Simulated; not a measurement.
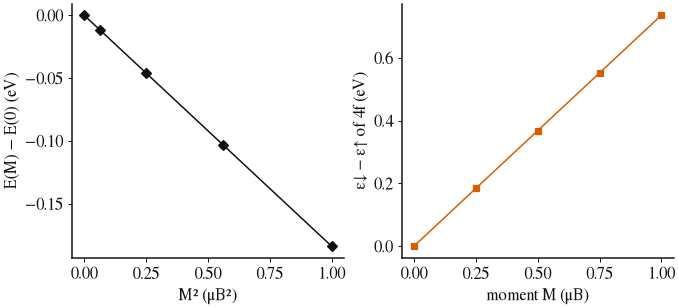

For Tm in [Xe] 4f13 6s2, the spin moment of the 4f shell is fixed at a series of values. Level of theory: scalar-relativistic Kohn-Sham, LDA (Slater exchange, Perdew-Wang correlation), spin-polarised, spherical densities, finite nucleus. Computed with the in-house radial solver. The plot shows the energy and the exchange splitting.

> What is the spin-polarisation energy, and which exchange integral follows?

The energy falls with the moment, to −0.184 eV at M = 1 μB, the largest moment run; with one electron or hole in the shell the exact energy would hardly depend on M, so most of the fall is the functional's fractional-spin error. A fit E = −I M²/4 gives an exchange integral I of about 0.74 eV, and the exchange splitting grows nearly in proportion to M, to 0.735 eV (0.74 eV per μB).

Timing: 5 timed runs behind this needed 0.3 to 1.2 s of wall time each (median 0.49 s), on one thread (processor not recorded).
